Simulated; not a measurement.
# The stack of 1T-PtSe2 under 1T-CaCl2, shifted by a third of the diagonal between two gates, part 2 of 3

Aim: screening and gap of the neutral stack of 1T-PtSe2 under 1T-CaCl2, shifted by a third of the diagonal between oppositely charged gates.

Plane-wave DFT, PBE-D3(BJ), built-in PAW (the session's first sound run).

So far. Step 2 (Relaxing the slab): The lattice constant a goes from 3.756 to 3.817 Å.

## (3) Gated layer, displacement field 0

The slab is cut off from its images along the normal. Two sheets of opposite charge stand for the gates, so the stack stays neutral in a displacement field; barriers ahead of the sheets keep electrons from leaking to them. The uncharged case sets the zero.

The cell differs from the one that the last finished run ended in (c 41.030 → 47.227 Å).

The input, input.yaml:

```yaml
crystal:
  lattice:
    - [3.8172999592, 0.0, 0.0]
    - [-1.9086499796, 3.3058787385, 0.0]
    - [0.0, 0.0, 47.2268525201]
  atoms:
    - { symbol: Se, position: [0.6666666667, 0.3333333333, 0.4086658113] }
    - { symbol: Pt, position: [0.0, 0.0, 0.4354439539] }
    - { symbol: Se, position: [0.3333333333, 0.6666666667, 0.462076755] }
    - { symbol: Cl, position: [0.0, 0.0, 0.5262405314] }
    - { symbol: Ca, position: [0.3333333333, 0.6666666667, 0.5586789967] }
    - { symbol: Cl, position: [0.6666666667, 0.3333333333, 0.5913341887] }
  periodic: [true, true, false]
  symmetry: { detect: true }
kpoints:
  mp_grid: { grid: [24, 24, 1] }
  band_path:
    path: [[0, 0, 0], [0.5, 0, 0], [0.33333333, 0.33333333, 0], [0, 0, 0]]
    npoints: 16
hamiltonian:
  xc: pbe
  dispersion: d3bj
scf:
  occupations: { method: fermi_dirac, width: 0.05 }
  convergence: { dr2_threshold: 1.0e-10 }
output:
  forces: true
  eigenvalues: true
  dos: { projected: true, e_range: [-3, 3], de: 0.01 }
  write_potential: true
  write_density: true
  volumetric_format: npy
  elf: true
external_charges:
  - { charge: 0, barrier: 10, axis: 3, height: 32.427, sigma: 0.25 }
  - { charge: 0, barrier: 10, axis: 3, height: 14.8, sigma: 0.25 }
```

Run with:

```sh
> dft run input.yaml --threads 4 --pin off --max-ram 6144MiB --backend cpu --events-out ev --progress --plain --runs-dir out
```

Numbers of over 12 decimals in the logs are rounded to 6 here.

Log:

```text
[...]
Crystal: 6 atoms, lattice volume = 595.981 Å³
Basis set: ecut = 420 eV, 11641 PW (Γ), exchange–correlation on 54×54×640 points (8 copies of the dense FFT grid, shifted against one another)
Bands: 45, of which v1, the nominal top of the filled ones, is band 37 counted from 1 (36 counted from 0)
Symmetry: 6 space group operations
[...]
k-points: 61 of 576 (time reversal used)
[...]
SCF iter   1: F=—  HF=-27446.772663 eV  |F-HF|=—  |Δ(HF+E_count)|=         —  Δρ=1.07e-3  dr2=2.44e-2  ethr=1.77e-3  ⟨swp⟩=22.3  Hψ=24487  notcnv=0  defer=36
[...]
SCF iter  13: F=-27446.778270 eV  HF=-27446.778270 eV  |F-HF|=2.84e-10  |Δ(HF+E_count)|=  1.24e-10  Δρ=2.90e-8  dr2=2.81e-11  ethr=1.00e-12  ⟨swp⟩=8.0  Hψ=15272  notcnv=0
SCF 1 converged in 13 iterations: F = -27446.778270 eV  dr2 = 2.81e-11
[...]
NSCF: frozen V_eff on 49 k-points
[...]
SCF converged after 13 iterations
Free energy (F): -27446.778270 eV
[...]
Internal energy: -27446.778270 eV  (E = F + TS)
E sigma→0 (E₀):  -27446.778270 eV
Entropy (-TS):   -0.000001 eV (-0.000 meV/atom)
Fermi energy:    -4.965762 eV
[...]
--- Forces (eV/Å), atoms and charges each counted from 1 ---
  atom   1  Se    -0.00000000    -0.00000000     0.00255626
  atom   2  Pt     0.00000000     0.00000000    -0.00295263
  atom   3  Se     0.00000000     0.00000000     0.00114785
  atom   4  Cl     0.00000000    -0.00000000     0.00031754
  atom   5  Ca     0.00000000    -0.00000000    -0.00043955
  atom   6  Cl     0.00000000     0.00000000    -0.00014039
  external charge   1     0.00000000     0.00000000     0.00007952
  external charge   2     0.00000000     0.00000000    -0.00056918
  max |Σ_I F_I| component, the external charges' with the atoms': 5.60e-7 eV/Å
--- Band table (eV; the first three rows and the last of 61) ---
  k-point 0: bands = [... 33 lower, -6.7863, -6.0717, -5.8607, -5.8607, -2.8653, -2.8653, -1.7215, -1.7215, ... 4 higher]
  k-point 1: bands = [... 33 lower, -6.8742, -6.0463, -5.8598, -5.8404, -2.9953, -2.8939, -1.7555, -1.6989, ... 4 higher]
  k-point 2: bands = [... 33 lower, -7.0928, -5.9733, -5.8632, -5.8073, -3.3173, -2.9692, -1.8503, -1.6400, ... 4 higher]
  k-point 60: bands = [... 33 lower, -8.1754, -7.6790, -6.7163, -6.7075, -3.9390, -3.9328, -1.4165, -1.4122, ... 4 higher]
```

It took 1.9 min on 4 threads of Arm Neoverse V1, shared host; peak memory 1.9 GiB.

Reading the cycles: dr2 is the Hartree energy of the density residual (eV), the measure of convergence; HF is the Harris–Foulkes estimate of the energy, which meets the free energy F at convergence.

This step gave:

* gap along the path: 1.271 eV
* smallest direct gap along the path: 1.329 eV
* gap, the smaller of path and mesh: 1.271 eV
* potential beyond the upper barrier and gate, less the barrier, from the Fermi level: 4.938 eV

Running mean over a fixed 2.5 Å (it still follows the layers) of the planar mean; beyond a gate it holds the 10 eV model barrier. The electron's electrostatic potential energy less the Fermi level by z:

| z (Å) | electron's electrostatic potential energy less the Fermi level (eV) |
| --- | --- |
| 4 | 15.0 |
| 6 | 15.0 |
| 8 | 15.0 |
| 10 | 15.0 |
| 12 | 15.0 |
| 14 | 13.2 |
| 16 | 5.50 |
| 18 | 2.42 |
| 20 | -7.61 |
| 22 | -3.05 |
| 24 | 0.214 |
| 26 | -6.27 |
| 28 | -2.34 |
| 30 | 4.66 |
| 32 | 8.24 |
| 34 | 14.9 |
| 36 | 14.9 |
| 38 | 14.9 |
| 40 | 14.9 |
| 42 | 14.9 |

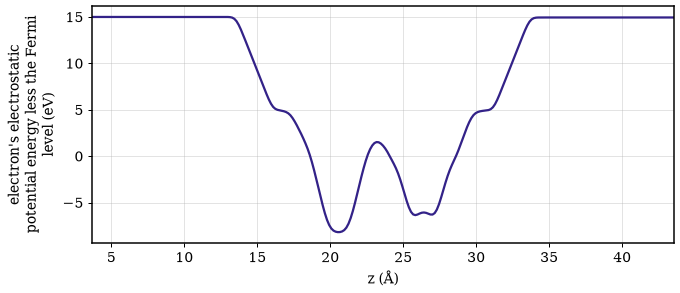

Electron's electrostatic potential energy less the Fermi level, plotted against z.

The density of states has structure finer than the step of the table below, so its rows give means over 0.25 eV, whole bins alone (the curve runs from -3 to 2.61 eV). Peaks (eV: height): -2.980: 18.2, -2.080: 7.66, -0.950: 8.23, -0.700: 5.04, 0.950: 7.81, 1.330: 6.89.

The density of states by energy, zero at the Fermi level of the run, which the smearing sets inside the gap; means over each step:

| energy (eV) | density of states (states/eV a cell) |
| --- | --- |
| -2.75 | 2.93 |
| -2.50 | 1.65 |
| -2.25 | 1.70 |
| -2.00 | 4.25 |
| -1.75 | 2.63 |
| -1.50 | 2.76 |
| -1.25 | 2.56 |
| -1.00 | 3.97 |
| -0.75 | 2.71 |
| -0.50 | 0 |
| -0.25 | 0 |
| 0.00 | 0 |
| 0.25 | 0 |
| 0.50 | 0.0242 |
| 0.75 | 1.70 |
| 1.00 | 3.70 |
| 1.25 | 4.09 |
| 1.50 | 3.05 |
| 1.75 | 2.67 |
| 2.00 | 1.06 |
| 2.25 | 1.58 |

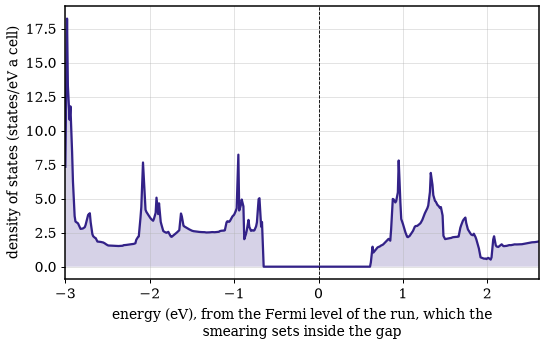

Density of states, plotted against energy.

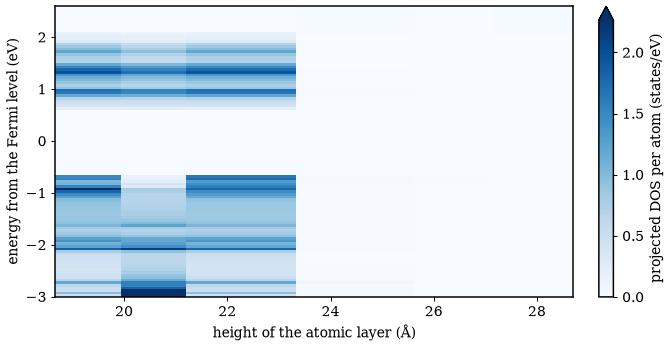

Projected DOS per atom over height of the atomic layer and energy from the Fermi level. Layers: Se Pt Se Cl Ca Cl from below.

Electronic bands along the path, in eV, zero at the Fermi level of the run, which the smearing sets inside the gap:

| point | band 34 | band 35 | band 36 | band 37 | band 38 | band 39 | band 40 | band 41 |
| --- | --- | --- | --- | --- | --- | --- | --- | --- |
| Γ | -1.82 | -1.11 | -0.89 | -0.89 | 2.10 | 2.10 | 3.24 | 3.24 |
| M | -3.00 | -2.73 | -2.65 | -1.96 | 1.48 | 1.91 | 2.05 | 3.95 |
| K | -3.21 | -2.71 | -1.75 | -1.74 | 1.03 | 1.03 | 3.55 | 3.55 |
| Γ | -1.82 | -1.11 | -0.89 | -0.89 | 2.10 | 2.10 | 3.24 | 3.24 |

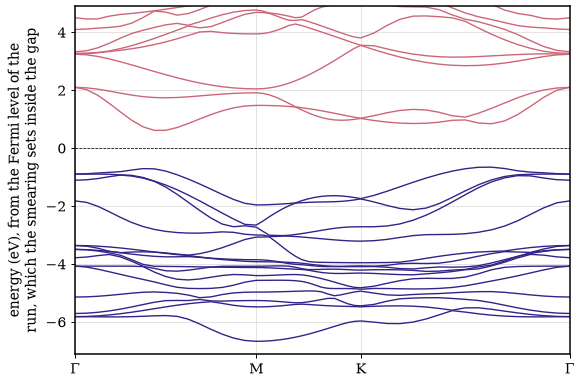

Electronic bands along the path; lines of filled and empty bands in two colours.

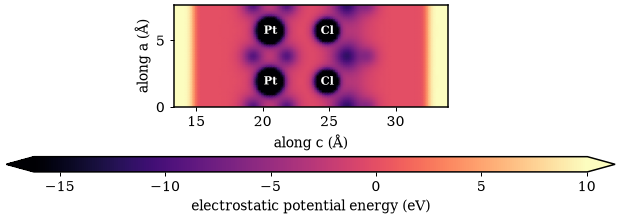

Electrostatic potential energy in the ca plane at fractional y = 0.000, with atoms of Pt and Cl within 0.2 Å of it. With pseudopotentials it is smooth inside the atoms' cores, unlike the true potential. The map starts off the cell's origin, so that atoms lie inside it. The far vacuum is left out of the map.

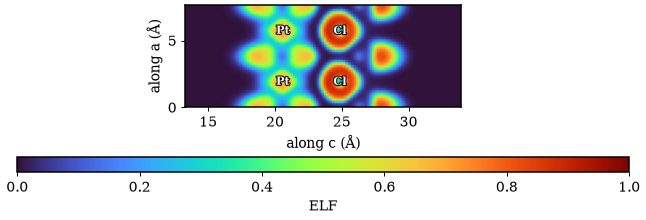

ELF in the ca plane at fractional y = 0.000, with atoms of Pt and Cl within 0.2 Å of it. It is the smooth field of the valence electrons, not physical close to the nuclei. The map starts off the cell's origin, so that atoms lie inside it. The far vacuum is left out of the map.

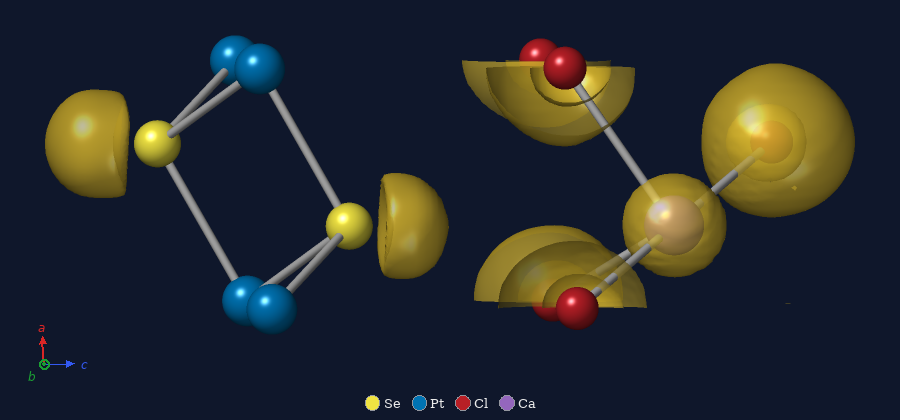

Surface of ELF = 0.82. Bonds to atoms that aren't drawn are left out.

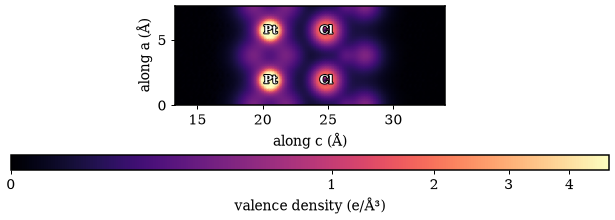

Valence density in the ca plane at fractional y = 0.000, with atoms of Pt and Cl within 0.2 Å of it. It is the smooth field of the valence electrons, not physical close to the nuclei. The map starts off the cell's origin, so that atoms lie inside it. The colour scale is stretched toward low values. The far vacuum is left out of the map.

The gap, the smaller of path and mesh, is 1.271 eV.

## (4) Gated layer, displacement field 1.81 V/nm

input.yaml, as its differences from that of step 3:

```diff
@@ -28,3 +28,2 @@
   eigenvalues: true
-  dos: { projected: true, e_range: [-3, 3], de: 0.01 }
   write_potential: true
@@ -32,5 +31,6 @@
   volumetric_format: npy
-  elf: true
 external_charges:
   - { charge: 0, barrier: 10, axis: 3, height: 32.427, sigma: 0.25 }
+  - { charge: -0.01262, axis: 3, height: 33.927, sigma: 0.5 }
   - { charge: 0, barrier: 10, axis: 3, height: 14.8, sigma: 0.25 }
+  - { charge: 0.01262, axis: 3, height: 13.3, sigma: 0.5 }
```

Log:

```text
[...]
Crystal: 6 atoms, lattice volume = 595.981 Å³
Basis set: ecut = 420 eV, 11641 PW (Γ), exchange–correlation on 54×54×640 points (8 copies of the dense FFT grid, shifted against one another)
Bands: 45, of which v1, the nominal top of the filled ones, is band 37 counted from 1 (36 counted from 0)
Symmetry: 6 space group operations
[...]
k-points: 61 of 576 (time reversal used)
[...]
SCF iter   1: F=—  HF=-27447.840885 eV  |F-HF|=—  |Δ(HF+E_count)|=         —  Δρ=2.91e-2  dr2=5.94e0  ethr=3.10e-3  ⟨swp⟩=22.6  Hψ=25153  notcnv=0  defer=9
[...]
SCF iter  15: F=-27446.765920 eV  HF=-27446.765920 eV  |F-HF|=1.16e-10  |Δ(HF+E_count)|=  5.82e-11  Δρ=4.81e-8  dr2=9.91e-11  ethr=1.00e-12  ⟨swp⟩=26.1  Hψ=21660  notcnv=0
SCF 1 converged in 15 iterations: F = -27446.765920 eV  dr2 = 9.91e-11
[...]
SCF converged after 15 iterations
Free energy (F): -27446.765920 eV
[...]
Internal energy: -27446.765919 eV  (E = F + TS)
E sigma→0 (E₀):  -27446.765920 eV
Entropy (-TS):   -0.000001 eV (-0.000 meV/atom)
Fermi energy:    -5.166839 eV
[...]
--- Forces (eV/Å), atoms and charges each counted from 1 ---
  atom   1  Se     0.00000000    -0.00000000     0.00434736
  atom   2  Pt     0.00000000     0.00000000    -0.01011846
  atom   3  Se     0.00000000     0.00000000     0.00851549
  atom   4  Cl     0.00000000    -0.00000000    -0.05684157
  atom   5  Ca     0.00000000     0.00000000     0.10917316
  atom   6  Cl     0.00000000     0.00000000    -0.05442130
  external charge   1     0.00000000     0.00000000     0.00006423
  external charge   2     0.00000000     0.00000000    -0.00114186
  external charge   3     0.00000000     0.00000000    -0.00071919
  external charge   4     0.00000000     0.00000000     0.00114179
  max |Σ_I F_I| component, the external charges' with the atoms': 3.58e-7 eV/Å
--- Band table (eV; the first three rows and the last of 61) ---
  k-point 0: bands = [... 33 lower, -6.9914, -6.2682, -6.0636, -6.0636, -3.0679, -3.0679, -1.6463, -1.6463, ... 4 higher]
  k-point 1: bands = [... 33 lower, -7.0783, -6.2474, -6.0628, -6.0400, -3.1979, -3.0965, -1.6808, -1.6236, ... 4 higher]
  k-point 2: bands = [... 33 lower, -7.2956, -6.1833, -6.0661, -5.9999, -3.5198, -3.1719, -1.7757, -1.5652, ... 4 higher]
  k-point 60: bands = [... 33 lower, -8.3769, -7.8715, -6.9265, -6.9019, -4.1450, -4.1319, -1.3459, -1.3323, ... 4 higher]
```

The job ended after 1.8 min (4 threads; peak memory 1.7 GiB).

Numbers from this step:

* gap along the path: 1.268 eV
* smallest direct gap along the path: 1.327 eV
* gap, the smaller of path and mesh: 1.268 eV
* potential beyond the upper barrier and gate, less the barrier, from the Fermi level: 6.224 eV

The electronic bands at the labelled points (eV, zero at the Fermi level of the run, which the smearing sets inside the gap):

| point | band 34 | band 35 | band 36 | band 37 | band 38 | band 39 | band 40 | band 41 |
| --- | --- | --- | --- | --- | --- | --- | --- | --- |
| Γ | -1.82 | -1.10 | -0.90 | -0.90 | 2.10 | 2.10 | 3.52 | 3.52 |
| M | -3.00 | -2.73 | -2.66 | -1.96 | 1.48 | 1.91 | 2.32 | 3.95 |
| K | -3.21 | -2.70 | -1.76 | -1.74 | 1.02 | 1.03 | 3.82 | 3.83 |
| Γ | -1.82 | -1.10 | -0.90 | -0.90 | 2.10 | 2.10 | 3.52 | 3.52 |

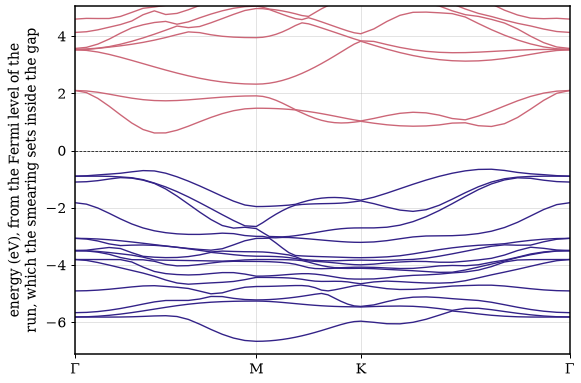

Electronic bands along the path; lines of filled and empty bands in two colours.

Force by atom:

| atom | x (eV/Å) | y (eV/Å) | z (eV/Å) | size |
| --- | --- | --- | --- | --- |
| Se1 | 0.000 | 0.000 | 0.004 | 0.004 |
| Pt2 | 0.000 | 0.000 | -0.010 | 0.010 |
| Se3 | 0.000 | 0.000 | 0.009 | 0.009 |
| Cl4 | 0.000 | 0.000 | -0.057 | 0.057 |
| Ca5 | 0.000 | 0.000 | 0.109 | 0.109 |
| Cl6 | 0.000 | 0.000 | -0.054 | 0.054 |

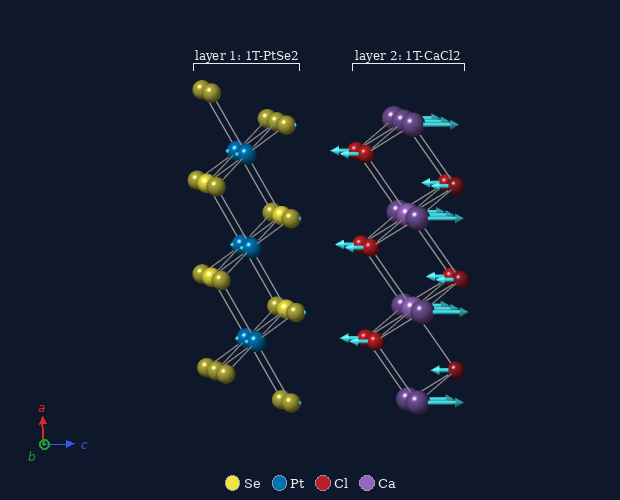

Force as arrows, the longest 0.109 eV/Å. 2×1×1 cells are drawn. Some periodic images of atoms are drawn too.

The gap, the smaller of path and mesh, is 1.268 eV.

## (5) Gated layer, displacement field -1.81 V/nm

input.yaml, as its differences from that of step 4:

```diff
@@ -33,4 +33,4 @@
   - { charge: 0, barrier: 10, axis: 3, height: 32.427, sigma: 0.25 }
-  - { charge: -0.01262, axis: 3, height: 33.927, sigma: 0.5 }
+  - { charge: 0.01262, axis: 3, height: 33.927, sigma: 0.5 }
   - { charge: 0, barrier: 10, axis: 3, height: 14.8, sigma: 0.25 }
-  - { charge: 0.01262, axis: 3, height: 13.3, sigma: 0.5 }
+  - { charge: -0.01262, axis: 3, height: 13.3, sigma: 0.5 }
```

Log:

```text
[...]
Crystal: 6 atoms, lattice volume = 595.981 Å³
Basis set: ecut = 420 eV, 11641 PW (Γ), exchange–correlation on 54×54×640 points (8 copies of the dense FFT grid, shifted against one another)
Bands: 45, of which v1, the nominal top of the filled ones, is band 37 counted from 1 (36 counted from 0)
Symmetry: 6 space group operations
[...]
k-points: 61 of 576 (time reversal used)
[...]
--- Band table (eV; the first three rows and the last of 61) ---
  k-point 0: bands = [... 33 lower, -6.5866, -5.8782, -5.6624, -5.6624, -2.6674, -2.6674, -1.7994, -1.7994, ... 4 higher]
  k-point 1: bands = [... 33 lower, -6.6753, -5.8497, -5.6616, -5.6445, -2.7976, -2.6959, -1.8334, -1.7768, ... 4 higher]
  k-point 2: bands = [... 33 lower, -6.8947, -5.7695, -5.6650, -5.6172, -3.1196, -2.7712, -1.9285, -1.7266, ... 4 higher]
  k-point 60: bands = [... 33 lower, -7.9782, -7.4885, -6.5175, -6.5107, -3.7384, -3.7377, -1.4954, -1.4901, ... 4 higher]
[key lines of the parts left out:]
SCF converged after 16 iterations
Free energy (F): -27446.764525 eV
Fermi energy:    -4.768792 eV
```

Elapsed: 1.8 min, on 4 threads; peak memory 1.7 GiB; 7.1 min of CPU time.

The gap, the smaller of path and mesh, is 1.272 eV.

## (6) Gated layer, displacement field 3.62 V/nm

input.yaml, as its differences from that of step 5:

```diff
@@ -33,4 +33,4 @@
   - { charge: 0, barrier: 10, axis: 3, height: 32.427, sigma: 0.25 }
-  - { charge: 0.01262, axis: 3, height: 33.927, sigma: 0.5 }
+  - { charge: -0.025239, axis: 3, height: 33.927, sigma: 0.5 }
   - { charge: 0, barrier: 10, axis: 3, height: 14.8, sigma: 0.25 }
-  - { charge: -0.01262, axis: 3, height: 13.3, sigma: 0.5 }
+  - { charge: 0.025239, axis: 3, height: 13.3, sigma: 0.5 }
```

Log:

```text
[...]
Crystal: 6 atoms, lattice volume = 595.981 Å³
Basis set: ecut = 420 eV, 11641 PW (Γ), exchange–correlation on 54×54×640 points (8 copies of the dense FFT grid, shifted against one another)
Bands: 45, of which v1, the nominal top of the filled ones, is band 37 counted from 1 (36 counted from 0)
Symmetry: 6 space group operations
[...]
k-points: 61 of 576 (time reversal used)
[...]
--- Band table (eV; the first three rows and the last of 61) ---
  k-point 0: bands = [... 33 lower, -7.2016, -6.4673, -6.2709, -6.2709, -3.2749, -3.2749, -1.7232, -1.5745, ... 4 higher]
  k-point 1: bands = [... 33 lower, -7.2871, -6.4524, -6.2701, -6.2430, -3.4049, -3.3035, -1.6567, -1.6099, ... 4 higher]
  k-point 2: bands = [... 33 lower, -7.5027, -6.3988, -6.2734, -6.1949, -3.7268, -3.3790, -1.7053, -1.5195, ... 4 higher]
  k-point 60: bands = [... 33 lower, -8.5819, -8.0644, -7.1410, -7.1004, -4.3556, -4.3356, -1.2791, -1.2568, ... 4 higher]
[key lines of the parts left out:]
SCF converged after 15 iterations
Free energy (F): -27446.727499 eV
Fermi energy:    -5.371658 eV
```

Wall time 1.8 min (4 threads); peak memory 1.7 GiB.

The gap, the smaller of path and mesh, is 1.263 eV.

## (7) Gated layer, displacement field -3.62 V/nm

input.yaml, as its differences from that of step 6:

```diff
@@ -28,2 +28,3 @@
   eigenvalues: true
+  dos: { projected: true, e_range: [-3, 3], de: 0.01 }
   write_potential: true
@@ -31,6 +32,7 @@
   volumetric_format: npy
+  elf: true
 external_charges:
   - { charge: 0, barrier: 10, axis: 3, height: 32.427, sigma: 0.25 }
-  - { charge: -0.025239, axis: 3, height: 33.927, sigma: 0.5 }
+  - { charge: 0.025239, axis: 3, height: 33.927, sigma: 0.5 }
   - { charge: 0, barrier: 10, axis: 3, height: 14.8, sigma: 0.25 }
-  - { charge: 0.025239, axis: 3, height: 13.3, sigma: 0.5 }
+  - { charge: -0.025239, axis: 3, height: 13.3, sigma: 0.5 }
```

Log:

```text
[...]
Crystal: 6 atoms, lattice volume = 595.981 Å³
Basis set: ecut = 420 eV, 11641 PW (Γ), exchange–correlation on 54×54×640 points (8 copies of the dense FFT grid, shifted against one another)
Bands: 45, of which v1, the nominal top of the filled ones, is band 37 counted from 1 (36 counted from 0)
Symmetry: 6 space group operations
[...]
k-points: 61 of 576 (time reversal used)
[...]
--- Band table (eV; the first three rows and the last of 61) ---
  k-point 0: bands = [... 33 lower, -6.3929, -5.6886, -5.4693, -5.4693, -2.4750, -2.4750, -1.9347, -1.8791, ... 4 higher]
  k-point 1: bands = [... 33 lower, -6.4819, -5.6579, -5.4685, -5.4529, -2.6053, -2.5034, -1.9144, -1.8994, ... 4 higher]
  k-point 2: bands = [... 33 lower, -6.7018, -5.5729, -5.4719, -5.4295, -2.9273, -2.5784, -2.0096, -1.8423, ... 4 higher]
  k-point 60: bands = [... 33 lower, -7.7859, -7.3011, -6.3323, -6.3102, -3.5493, -3.5416, -1.5814, -1.5663, ... 4 higher]
[key lines of the parts left out:]
SCF converged after 14 iterations
Free energy (F): -27446.724686 eV
Fermi energy:    -4.576420 eV
```

Wall time 1.9 min (4 threads); peak memory 1.9 GiB.

The gap, the smaller of path and mesh, is 1.272 eV.

[end of part 2 of 3]

[Logs are printed without paths, hosts, clocks, repeated set-up lines and the standing remarks that a program may print on its own settings, such as how far it seeks lower states.]

[Hosts, paths, dates, database ids (printed as entryN), source tags and the programs' standing remarks are cut or masked in the printed files.]

[Maps of the electrostatic potential energy from the program leave out the sawtooth potential of an applied field or a dipole correction, so their vacuum need not be flat; planar profiles and work functions include it.]
